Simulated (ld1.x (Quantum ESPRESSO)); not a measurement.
# Samarium: generating and testing a PAW potential

Aim: build the potential from the settings below, then test how well it stands in for the atom: other configurations, scattering, ghost states and the plane-wave cutoff that it needs.

Method: ld1.x (Quantum ESPRESSO) 7.5, PBE, scalar-relativistic.

15 further runs of the same task are left out: 9 that didn't finish, 6 set aside as unsound or not needed.

## Step 1: Starting point

Typed settings, in words:

* element: samarium (Sm, Z = 62)
* type: PAW
* frozen core: [Kr]
* valence charge: 26
* reference configuration: 4d10 4f6 5s2 5p6 5d0 6s2 6p0
* partial waves: 5s (bound): rcut 1.80, rcutus 2.20 bohr; 6s (bound): rcut 1.80, rcutus 2.20 bohr; 5p (bound): rcut 2.20, rcutus 2.50 bohr; 6p (bound, empty): rcut 2.20, rcutus 2.50 bohr; 4d (bound): rcut 0.90, rcutus 1.20 bohr; 5d (bound, empty): rcut 0.90, rcutus 1.20 bohr; 4f (bound): rcut 1.45, rcutus 1.55 bohr; 4f channel at 0.5 Ry: rcut 1.45, rcutus 1.55 bohr
* local potential: all-electron potential smoothed inside 2.15 bohr (lloc = -1)
* core correction: a·sin(br)/r model core inside 0.70 bohr
* augmentation charge: PSQ, radius 0.95 bohr

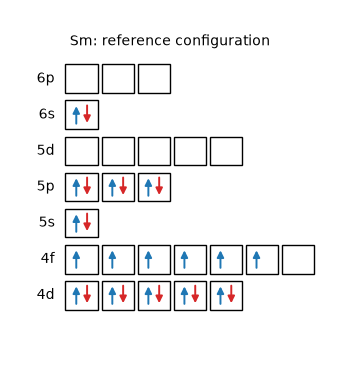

The outer shells as boxes. The arrows follow Hund's rule for the drawing; the calculation itself is spin-unpolarised.

An earlier all-electron run gives the scale for the radii.

All-electron outer shells of the reference configuration (PBE, scalar-relativistic, ld1.x):

| shell | level (eV) | outermost node (bohr) | outermost maximum (bohr) |
| --- | --- | --- | --- |
| 4s | -332.09 | 0.30 | 0.54 |
| 4p | -247.47 | 0.30 | 0.56 |
| 4d | -128.80 | 0.28 | 0.59 |
| 5s | -43.27 | 0.69 | 1.27 |
| 5p | -23.23 | 0.73 | 1.43 |
| 6s | -3.58 | 1.70 | 3.66 |
| 4f | -2.47 | – | 0.61 |
| 5d | -1.68 | 0.84 | 2.17 |
| 6p | -1.21 | 2.06 | 4.94 |

## Step 2: The generation run

The input, Sm.in:

```
 &input
   title='Sm', zed=62., rel=1, dft='PBE', iswitch=3,
   config='[Xe] 4f6 5d0 6s2 6p0',
   nld=4, rlderiv=2.70, eminld=-11.0, emaxld=5.0, deld=0.04
 /
 &inputp
   pseudotype=3, lpaw=.true., tm=.true., lloc=-1, rcloc=2.15,
   nlcc=.true., rcore=0.70,
   which_augfun='PSQ', rmatch_augfun=0.95,
   file_pseudopw='Sm.UPF', file_wfcaegen='ae.wfc', file_wfcncgen='nc.wfc', file_beta='beta', file_chi='chi', file_wfcusgen='us.wfc'
 /
8
5S  1  0   2.00   0.00  1.80  2.20  0.0
6S  2  0   2.00   0.00  1.80  2.20  0.0
5P  2  1   6.00   0.00  2.20  2.50  0.0
6P  3  1   0.00   0.00  2.20  2.50  0.0
4D  3  2  10.00   0.00  0.90  1.20  0.0
5D  4  2   0.00   0.00  0.90  1.20  0.0
4F  4  3   6.00   0.00  1.45  1.55  0.0
4F  4  3   0.00   0.50  1.45  1.55  0.0
 &test
   configts(1)='4d10 4f6 5s2 5p6 5d0 6s2 6p0'
 /
```

Run with:

```
ld1.x < Sm.in > Sm.out
```

Output in Sm.out (without the banner and most projector matrices):

```text
     Program LD1 v.7.5
     --------------------------- All-electron run ----------------------------

     Sm
     scalar relativistic calculation

     atomic number is 62.00
     dft =PBE   lsd =0 sic =0 latt =0  beta=0.20 tr2=1.0E-14
     Exchange-correlation= PBE
                           (   1   4   3   4   0   0   0)
     mesh =1259 r(mesh) =  99.27220 a.u. xmin = -7.00 dx = 0.01250
     1 Ry =  13.60569312 eV, c = 137.03599908

     n l     nl                  e(Ry)          e(Ha)          e(eV)
     1 0     1S 1( 2.00)     -3430.9348     -1715.4674    -46680.2466
     2 0     2S 1( 2.00)      -560.6449      -280.3224     -7627.9623
     2 1     2P 1( 6.00)      -500.0836      -250.0418     -6803.9843
     3 0     3S 1( 2.00)      -122.8350       -61.4175     -1671.2552
     3 1     3P 1( 6.00)      -103.9062       -51.9531     -1413.7157
     4 0     4S 1( 2.00)       -24.4078       -12.2039      -332.0844
     4 1     4P 1( 6.00)       -18.1886        -9.0943      -247.4685
     3 2     3D 1(10.00)       -78.2939       -39.1469     -1065.2424
     5 0     5S 1( 2.00)        -3.1802        -1.5901       -43.2685
     5 1     5P 1( 6.00)        -1.7074        -0.8537       -23.2302
     4 2     4D 1(10.00)        -9.4665        -4.7333      -128.7985
     4 3     4F 1( 6.00)        -0.1815        -0.0908        -2.4700
     5 2     5D 1( 0.00)        -0.1236        -0.0618        -1.6818
     6 0     6S 1( 2.00)        -0.2633        -0.1316        -3.5822
     6 1     6P 1( 0.00)        -0.0888        -0.0444        -1.2080

     final scf error:  7.8E-15 reached in  28 iterations

     Etot =  -20854.432852 Ry,  -10427.216426 Ha, -283739.013644 eV

     Ekin =   22293.799343 Ry,   11146.899671 Ha,  303322.592400 eV
     Encl =  -50769.955657 Ry,  -25384.977828 Ha, -690760.436536 eV
     Eh   =    8092.225354 Ry,    4046.112677 Ha,  110100.334842 eV
     Exc  =    -470.501892 Ry,    -235.250946 Ha,   -6401.504350 eV

     normalization and overlap integrals

     s(1S/1S) =  1.000000  <r> =   0.0227  <r2> =    0.0007  r(max) =   0.0144
     s(2S/2S) =  1.000000  <r> =   0.0970  <r2> =    0.0111  r(max) =   0.0819
     s(2P/2P) =  1.000000  <r> =   0.0855  <r2> =    0.0089  r(max) =   0.0662
     s(3S/3S) =  1.000000  <r> =   0.2549  <r2> =    0.0742  r(max) =   0.2341
     s(3P/3P) =  1.000000  <r> =   0.2533  <r2> =    0.0743  r(max) =   0.2283
     s(4S/4S) =  1.000000  <r> =   0.5791  <r2> =    0.3785  r(max) =   0.5408
     s(4P/4P) =  1.000000  <r> =   0.6132  <r2> =    0.4276  r(max) =   0.5615
     s(3D/3D) =  1.000000  <r> =   0.2310  <r2> =    0.0627  r(max) =   0.1869
     s(5S/5S) =  1.000000  <r> =   1.4099  <r2> =    2.2375  r(max) =   1.2654
     s(5P/5P) =  1.000000  <r> =   1.6611  <r2> =    3.1415  r(max) =   1.4339
     s(4D/4D) =  1.000000  <r> =   0.6707  <r2> =    0.5221  r(max) =   0.5903
     s(4F/4F) =  1.000000  <r> =   1.0194  <r2> =    1.4728  r(max) =   0.6129
     s(5D/5D) =  1.000000  <r> =   3.3473  <r2> =   14.1568  r(max) =   2.1660
     s(6S/6S) =  1.000000  <r> =   4.3206  <r2> =   21.2266  r(max) =   3.6615
     s(6P/6P) =  1.000000  <r> =   6.0658  <r2> =   42.3694  r(max) =   4.9425

     ------------------------ End of All-electron run ------------------------

     --------------------- Generating PAW atomic setup --------------------

      Generating local potential from pseudized AE potential:
      Matching radius rcloc =   2.1500

      Local pseudo, rcloc= 2.166 Estimated cut-off energy=     5.35 Ry

      Computing core charge for nlcc:

       r > 0.70 : true rho core
       r < 0.70 : rho core = a sin(br)/r    a=  33.47  b=   3.63

      Integrated core pseudo-charge :   9.16
      Wfc-us  5S rcutus= 2.221  Estimated cut-off energy=    11.13 Ry
      Wfc-us  6S rcutus= 2.221  Estimated cut-off energy=    22.26 Ry
      Wfc-us  5P rcutus= 2.516  Estimated cut-off energy=    13.37 Ry
      Wfc-us  6P rcutus= 2.516  Estimated cut-off energy=    24.34 Ry
      Wfc-us  4D rcutus= 1.189  Estimated cut-off energy=    87.37 Ry
      Wfc-us  5D rcutus= 1.189  Estimated cut-off energy=    70.03 Ry
      Wfc-us  4F rcutus= 1.565  Estimated cut-off energy=    64.80 Ry
      Wfc-us  4F rcutus= 1.565  Estimated cut-off energy=    81.62 Ry

     Required augmentation: PSQ   radius:    0.950000

     Q pseudized with Bessel functions
     Expected ecutrho=     674.0947 due to l1=  2   l2=  3

     Estimated PAW energy =-1043.704397 Ryd

     The PAW screened D coefficients
     5.27238     2.33485     0.00000     0.00000     0.00000     0.00000
     0.00000     0.00000
     2.33485     0.92638     0.00000     0.00000     0.00000     0.00000
     0.00000     0.00000
     0.00000     0.00000     0.39735     0.42812     0.00000     0.00000
     0.00000     0.00000
     0.00000     0.00000     0.42812     0.14172     0.00000     0.00000
     0.00000     0.00000
     0.00000     0.00000     0.00000     0.00000   -13.77926    -0.80270
     0.00000     0.00000
     0.00000     0.00000     0.00000     0.00000    -0.80270    -0.05099
     0.00000     0.00000
     0.00000     0.00000     0.00000     0.00000     0.00000     0.00000
    -2.29249    -1.15535
     0.00000     0.00000     0.00000     0.00000     0.00000     0.00000
    -1.15535    -0.58793

     The PAW descreened D coefficients (US)
     0.43496    -0.22345     0.00000     0.00000     0.00000     0.00000
     0.00000     0.00000
    -0.22345    -0.32829     0.00000     0.00000     0.00000     0.00000
     0.00000     0.00000
     0.00000     0.00000     1.03805    -0.09749     0.00000     0.00000
     0.00000     0.00000
     0.00000     0.00000    -0.09749    -0.25922     0.00000     0.00000
     0.00000     0.00000
     0.00000     0.00000     0.00000     0.00000    -7.87870     0.50903
     0.00000     0.00000
     0.00000     0.00000     0.00000     0.00000     0.50903     0.19730
     0.00000     0.00000
     0.00000     0.00000     0.00000     0.00000     0.00000     0.00000
     3.39843     2.20292
     0.00000     0.00000     0.00000     0.00000     0.00000     0.00000
     2.20292     1.40238

     ------------------- End of pseudopotential generation -------------------

     [... the all-electron block is printed once more ...]


     Computing logarithmic derivative in   2.69564
     Computing logarithmic derivative in   2.69564
     Computing the partial wave expansion
     R is outside the sphere for l=    0 j= 0.00
     R is outside the sphere for l=    0 j= 0.00
     R is outside the sphere for l=    1 j= 0.00
     R is outside the sphere for l=    1 j= 0.00
     R is outside the sphere for l=    2 j= 0.00
     R is outside the sphere for l=    2 j= 0.00
     R is outside the sphere for l=    3 j= 0.00
     R is outside the sphere for l=    3 j= 0.00

     ---------------------- Testing the pseudopotential ----------------------

     Sm
     scalar relativistic calculation

     atomic number is 62.00   valence charge is 26.00
     dft = SLA  PW   PBX  PBC   lsd =0 sic =0 latt =0  beta=0.20 tr2=1.0E-14
     mesh =1259 r(mesh) =  99.27220 xmin = -7.00 dx = 0.01250

     n l     nl             e AE (Ry)        e PS (Ry)    De AE-PS (Ry)
     3 2     4D   1(10.00)       -9.46651       -9.46658        0.00007
     4 3     4F   1( 6.00)       -0.18154       -0.18161        0.00007
     1 0     5S   1( 2.00)       -3.18018       -3.18024        0.00006
     2 1     5P   1( 6.00)       -1.70739       -1.70744        0.00006
     4 2     5D   1( 0.00)       -0.12361       -0.12365        0.00004
     2 0     6S   1( 2.00)       -0.26329       -0.26331        0.00003
     3 1     6P   1( 0.00)       -0.08879       -0.08881        0.00002

     eps = 4.5E-15  iter =  8

     Etot =  -20854.432852 Ry,  -10427.216426 Ha, -283739.013644 eV
     Etotps = -1043.704400 Ry,    -521.852200 Ha,  -14200.321775 eV

     Ekin =     941.437667 Ry,     470.718833 Ha,   12808.911986 eV
     Encl =   -2054.497569 Ry,   -1027.248785 Ha,  -27952.863452 eV
     Ehrt =     539.857332 Ry,     269.928666 Ha,    7345.133193 eV
     Ecxc =    -470.501829 Ry,    -235.250915 Ha,   -6401.503502 eV
     (Ecc =     -22.756088 Ry,     -11.378044 Ha,    -309.612345 eV)

     ---------------------- End of pseudopotential test ----------------------
```

It took 2.3 s on 1 thread, shared host. (Generation and the later configuration tests together.)

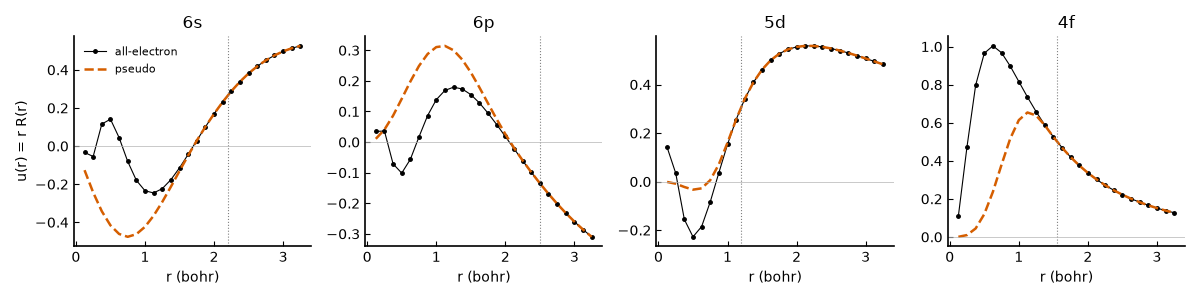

All-electron and pseudo partial waves (6s, 6p, 5d, 4f), with the matching radii dotted. The curves join 26 sampled radii, too few to resolve the innermost nodes.

(Continued in part 2 of 2.)
